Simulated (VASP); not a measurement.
# Band structure of 1T-CdI₂ bilayer, by element

1T-CdI₂ bilayer, a = 4.227 Å in the plane. A PBE calculation by VASP (a plane-wave cutoff of 360 eV and 9 × 9 × 1 k-points). The size of the dots shows how much of each state lies on each element, as shares of the weight projected on atoms.

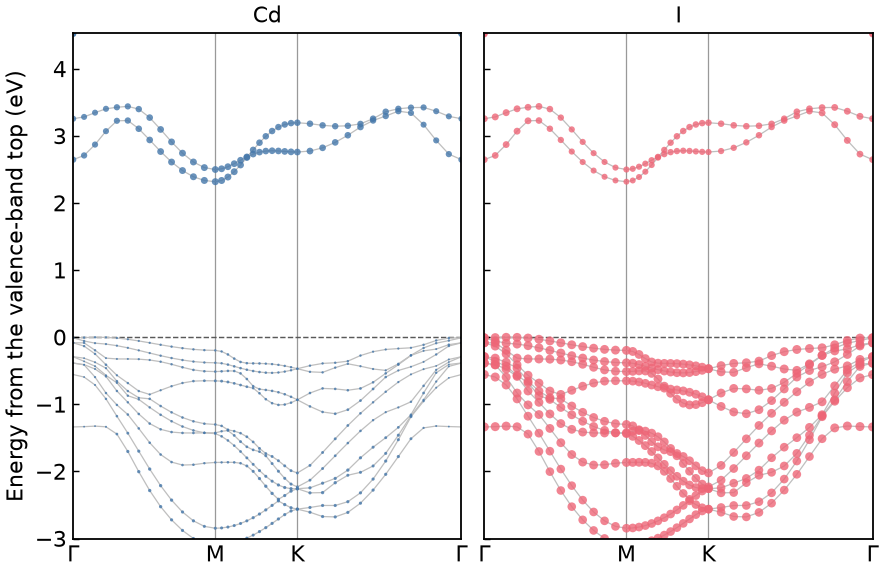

At the valence-band top, between Γ and M (about 15 % of the way from Γ), 93 % of the weight lies on I and 7 % on Cd. At the conduction-band bottom, at M, 58 % of the weight lies on Cd and 42 % on I. Along this path the valence-band top lies between Γ and M (about 15 % of the way from Γ) and the conduction-band bottom at M. The gap between them is 2.32 eV and indirect; the smallest vertical gap is 2.51 eV, at M. Gaps from PBE tend to fall short of measured ones, often by a third or more. Spin–orbit coupling is left out.

Measured cost: 68 s on 4 MPI ranks of AMD EPYC 7R43 (Zen 3), shared host (VASP, SCF and bands, PBE+D3(BJ), CdI2, 6 atoms, k-mesh 9×9×1, cutoff 360 eV).
